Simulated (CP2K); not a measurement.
# Formaldehyde: C 1s absorption

The C K edge of one free molecule of formaldehyde (CH₂O), computed by linear-response time-dependent DFT in CP2K (PBE with 45 % exact exchange, aug-cc-pVTZ basis) at a relaxed geometry; the core level is corrected by the GW2X method. Each line is drawn as a Gaussian of 0.4 eV full width. The dashed line marks the ionisation threshold.

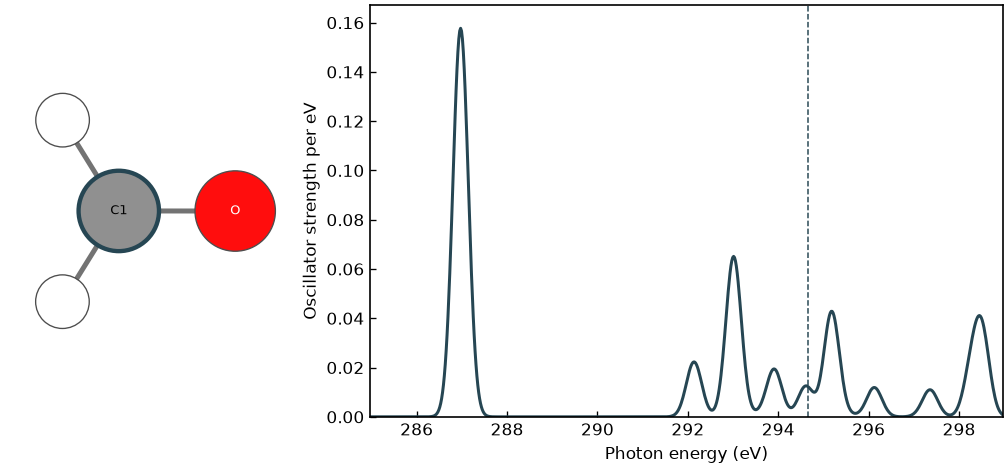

The first maximum lies at 287.0 eV, 7.7 eV below the threshold at 294.7 eV. Against measured spectra such C 1s lines come out up to 2.5 eV too high, by how much varies from molecule to molecule. Vibrations aren't included. Past the threshold the finite basis replaces the continuum by separate lines, which shouldn't be read one by one.

Cost of the run (CP2K, core-level spectrum, PBEh(45%), all-electron, CH2O, 4 atoms, basis aug-cc-pVTZ): 12 s of wall time on 2 threads of Arm Neoverse V2, shared host.
